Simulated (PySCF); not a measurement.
# CH3NO (formaldoxime): levels of theory compared

Aim: a comparison of 6 runs (HF/STO-3G, HF/3-21G, B3LYP/6-31G*, TPSS/def2-TZVP, revPBE/def2-TZVP, SCS-MP2/def2-TZVP) of CH3NO (formaldoxime). The job is set up through a Python script.

The results are computed with PySCF 2.14.0.

2 further runs of the same task are left out: 2 set aside as unsound or not needed.

### 1 The molecule

The species is CH3NO (6 atoms), meant as a singlet with charge 0. As SMILES, `C=NO`. The shape is that of a PBE0-D4/def2-TZVP optimisation. This is one conformer, not always the lowest.

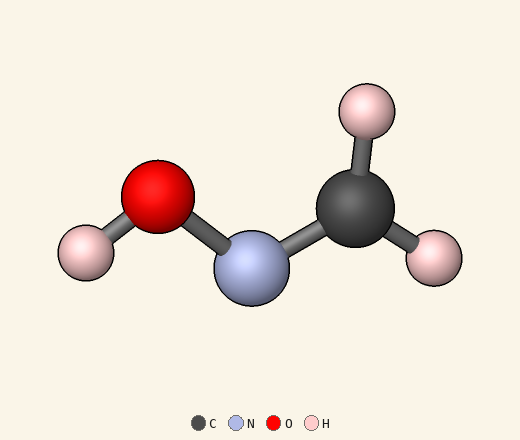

The structure, seen from a chosen angle (carbon dark grey, nitrogen light blue, oxygen red, hydrogen pink).

### 2 A single-point energy at HF/STO-3G (run 1)

calc.py

```python
from pyscf import gto

mol = gto.Mole()
mol.atom = '''
C   -0.641460   0.275060  -0.529500
N   -0.060370  -0.588400   0.185960
O    1.092090  -0.094130   0.757850
H   -1.557810  -0.036720  -1.015390
H   -0.256650   1.285210  -0.662960
H    1.424190  -0.841030   1.264030
'''
mol.basis = 'sto-3g'
mol.max_memory = 1860
mol.charge = 0
mol.verbose = 3
mol.build()

mf = mol.RHF()
mf.conv_tol = 1e-10
mf.kernel()
if not mf.converged:
    mf = mf.newton().run(mf.mo_coeff, mf.mo_occ)

e_final = mf.e_tot
print('E = %.10f Eh' % e_final)
```

The run is started by

```sh
$ OMP_NUM_THREADS=1 python calc.py
```

Output:

```text
converged SCF energy = -166.649149202899
E = -166.6491492029 Eh
```

Run time: 0.8 s. Hardware: 1 thread of Arm Neoverse V1, shared host; peak memory 0.12 GiB.

### 3 The energy at HF/3-21G (run 2)

input.py

```python
# formaldoxime
from pyscf import gto, scf

system = gto.M(
    atom=[
    ('C', (-0.641460, 0.275060, -0.529500)),
    ('N', (-0.060370, -0.588400, 0.185960)),
    ('O', (1.092090, -0.094130, 0.757850)),
    ('H', (-1.557810, -0.036720, -1.015390)),
    ('H', (-0.256650, 1.285210, -0.662960)),
    ('H', (1.424190, -0.841030, 1.264030)),
],
    basis='3-21g',
    spin=0,
    charge=0,
    max_memory=1860,
    verbose=3,
)

calc0 = scf.RHF(system)
calc0.conv_tol = 1e-10
calc0.kernel()
if not calc0.converged:
    calc0 = calc0.newton().run(calc0.mo_coeff, calc0.mo_occ)

e_tot = calc0.e_tot
print('E(%s) = %.9f' % ('HF', e_tot))
```

The run is started by

```sh
$ OMP_NUM_THREADS=1 python input.py
```

Output:

```text
converged SCF energy = -167.893940712648
E(HF) = -167.893940713
```

It took 0.66 s on 1 thread of Arm Neoverse V1, shared host; peak memory 0.1 GiB.

Run 3 isn't shown in full; the table further down has it.

### 4 A single-point energy at TPSS/def2-TZVP (run 4)

start.xyz

```xyz
6

C     -0.641460     0.275060    -0.529500
N     -0.060370    -0.588400     0.185960
O      1.092090    -0.094130     0.757850
H     -1.557810    -0.036720    -1.015390
H     -0.256650     1.285210    -0.662960
H      1.424190    -0.841030     1.264030
```

calc.py

```python
from pyscf import gto, dft

mol = gto.M(
    atom='start.xyz',
    charge=0,
    verbose=4,
    spin=0,
    basis='def2-tzvp',
    max_memory=1860,
)

calc0 = dft.RKS(mol, xc='tpss')
calc0.grids.level = 5
calc0.conv_tol = 1e-10
calc0.kernel()
if not calc0.converged:
    calc0 = calc0.newton().run(calc0.mo_coeff, calc0.mo_occ)

e_tot = calc0.e_tot
print(f'total energy: {e_tot:.8f} hartree')
```

The run is started by

```sh
$ OMP_NUM_THREADS=1 python calc.py
```

Output:

```text
PySCF version 2.14.0

[... 77 lines left out ...]
converged SCF energy = -169.91094684891
total energy: -169.91094685 hartree
```

Run time: 43 s. Hardware: 1 thread of Arm Neoverse V1, shared host; peak memory 0.63 GiB.

Run 5 isn't shown in full; the table further down has it.

### 5 The energy at SCS-MP2/def2-TZVP (run 6)

run.py

```python
# formaldoxime
from pyscf import gto, scf, mp

mol = gto.Mole()
mol.atom = '''
C     -0.641460     0.275060    -0.529500
N     -0.060370    -0.588400     0.185960
O      1.092090    -0.094130     0.757850
H     -1.557810    -0.036720    -1.015390
H     -0.256650     1.285210    -0.662960
H      1.424190    -0.841030     1.264030
'''
mol.spin = 0
mol.max_memory = 1860
mol.basis = 'def2-tzvp'
mol.charge = 0
mol.verbose = 3
mol.build()

mf = scf.RHF(mol)
mf.conv_tol = 1e-10
mf.kernel()
if not mf.converged:
    mf = mf.newton().run(mf.mo_coeff, mf.mo_occ)

pt = mp.MP2(mf, frozen=3).run()
e_final = mf.e_tot + 1.2 * pt.e_corr_os + pt.e_corr_ss / 3
print('Final energy', e_final)
```

The run is started by

```sh
$ OMP_NUM_THREADS=1 python run.py
```

Output:

```text
converged SCF energy = -168.917066254448
E(RMP2) = -169.514502768725  E_corr = -0.597436514276699
E(SCS-RMP2) = -169.506217418388  E_corr = -0.589151163940004
Final energy -169.50621741838816
```

Run time: 3.6 s. Hardware: 1 thread of Arm Neoverse V1, shared host; peak memory 0.31 GiB.

### 6 All runs side by side

| run | level | integration grid | frozen core orbitals | energy (Eh) | dipole moment (D) of the reference | HOMO energy (eV) | LUMO energy (eV) | wall time |
| --- | --- | --- | --- | --- | --- | --- | --- | --- |
| 1 | HF/STO-3G | – | – | -166.649149 | 0.13 | -8.95 | 8.13 | 0.8 s |
| 2 | HF/3-21G | – | – | -167.893941 | 0.36 | -10.79 | 4.72 | 0.66 s |
| 3 | B3LYP/6-31G* (spherical functions) | 5 | – | -169.803728 | 0.02 | -7.16 | 0.08 | 6.3 s |
| 4 | TPSS/def2-TZVP | 5 | – | -169.910947 | 0.12 | -6.43 | -1.12 | 43 s |
| 5 | revPBE/def2-TZVP | 5 | – | -169.841242 | 0.13 | -6.34 | -1.21 | 17 s |
| 6 | SCS-MP2/def2-TZVP | – | 3 | -169.506217 | 0.49 | -11.01 | 3.76 | 3.6 s |

### 7 What came out

| quantity | value |
| --- | --- |
| run 6: total energy | -169.50622 Eh |
| run 6: dipole moment (Hartree–Fock density) | 0.49 D |
| run 6: HOMO energy (Hartree–Fock orbitals) | -11.01 eV |
| run 6: LUMO energy (Hartree–Fock orbitals) | 3.76 eV |
| run 6: HOMO–LUMO gap (Hartree–Fock orbitals) | 14.77 eV |
| run 6: correlation energy (3 core orbitals frozen) | -589.2 mEh |

**Reading.** Over runs 1, 2, 3, 4, 5 the dipole moment (its size) runs from 0.02 D (B3LYP/6-31G*) to 0.36 D (HF/3-21G). The two ends differ in method and basis. Over runs 1, 2, 3, 4, 5 the HOMO–LUMO gap runs from 5.13 eV (revPBE/def2-TZVP) to 17.08 eV (HF/STO-3G). Totals of different functionals can't be ranked against each other. In run 1 the basis is minimal, so the values are rough. All runs together took 71 s, the longest 43 s.
